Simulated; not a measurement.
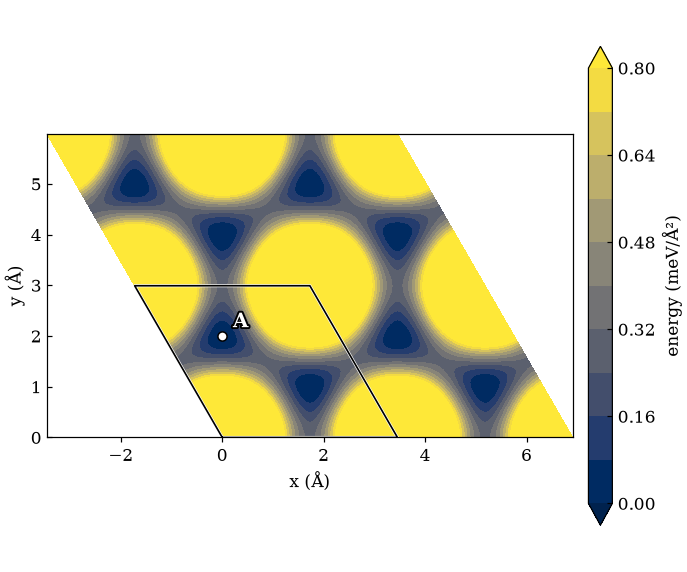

A bilayer of two NiCl₂ sheets of the 1T type, the upper one turned by 180 degrees about the normal (6 atoms in the cell). The upper layer of a bilayer is slid over the lower one; relaxed at each slide: nothing; the origin of the map has Cl6 above Cl2; the distance between the facing planes is held at 3.41 Å. Places are given modulo a cell vector. The map is drawn in real space over the plane of the slide. Grid: 6 × 6 points; 7 points were computed and 29 follow by symmetry. Energies are in meV/Å², from the lowest grid point. At a held distance the lowest stacking need not be the one that binds best once the distance relaxes. The calculation used DFT PBE+D3(BJ), scalar-relativistic, plane waves, PAW. Settings: cutoff 420 eV, k-mesh 9×9×1, gaussian smearing 0.05 eV, spin-polarised.

Drawn: filled contours, the outline of one cell of the 2 × 2 shown, one colour for all values above the top of the scale, the point A. Between grid points the surface is interpolated.

### Find the lowest pass out of the well at A.

The easiest path leads from the well at (2/6, 4/6) of the cell vectors to a well of about the same depth at (4/6, 2/6) of the cell vectors. Its highest point lies about 0.29 meV/Å² above the bottom of the first well on the interpolated surface, at (3/6, 0/6) of the cell vectors. This is the barrier on the constrained surface; relaxing the other coordinates would change it.

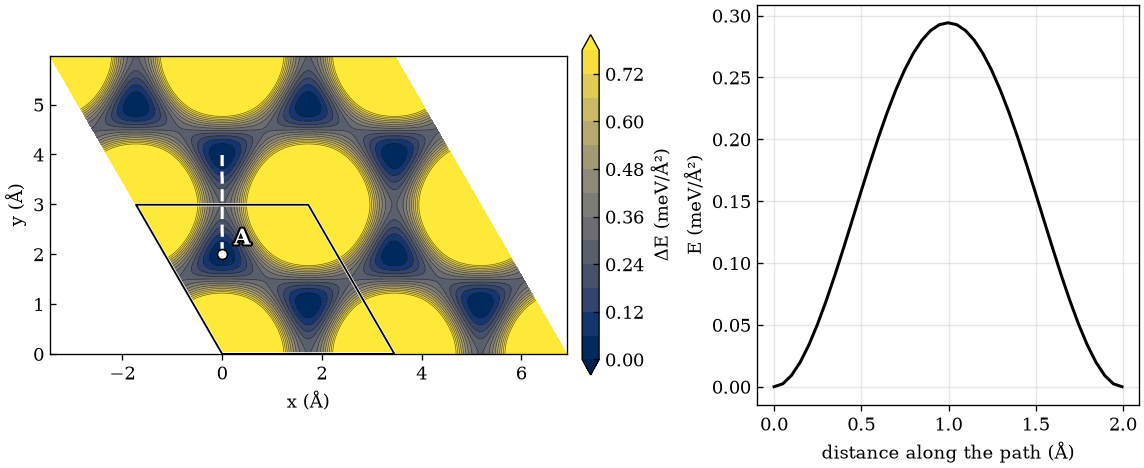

In the figure: filled contours, a line along the lowest path, the outline of one cell of the 2 × 2 shown, one colour for all values above the top of the scale, the energy along the path at the right. Between grid points the surface is interpolated.

The run behind this (6 atoms in its input) took 11 min of wall time on one thread of Arm Neoverse V2. Launch command: `dft run input.yaml --threads 1 --pin off --max-ram 3072MiB --backend cpu --events-out ev --progress --plain --runs-dir out`. The host was shared with other jobs. The program was a development build.
